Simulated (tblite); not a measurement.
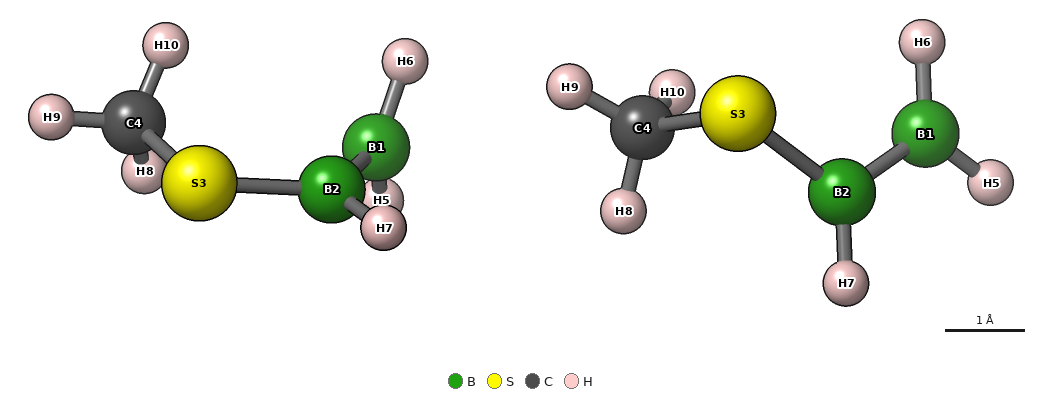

Two geometries of CH$_{6}$B$_{2}$S, drawn at one scale. One is the start of a relaxation, the other its converged end. The picture is a ball-and-stick view, seen at a tilt.

Computed with GFN2-xTB geometry optimisation, gas phase in tblite. 

> Which of the two is the end point?

The left one is the relaxed one. H7 moves most after the best rigid fit: 1.45 Å. By element the largest moves are H 1.45 Å, S 0.93 Å, B 0.42 Å, C 0.24 Å. Some distances before and after: B2–S3 1.892 → 1.764 Å, C4–H10 1.125 → 1.085 Å, S3–C4 1.801 → 1.831 Å, C4–H9 1.110 → 1.085 Å. Bond angles that change, for instance: B2–S3–C4 94.9° → 104.3°, S3–B2–H7 119.9° → 111.6°, B1–B2–S3 120.0° → 124.2°. Groups turn about B2–S3 by about 90°, B1–B2 by about 90°. The energy falls by 29.5 kcal/mol in 112 geometry steps. Cost: 1.2 s on 1 thread of Intel(R) Xeon(R) Processor @ 2.50GHz (shared host).
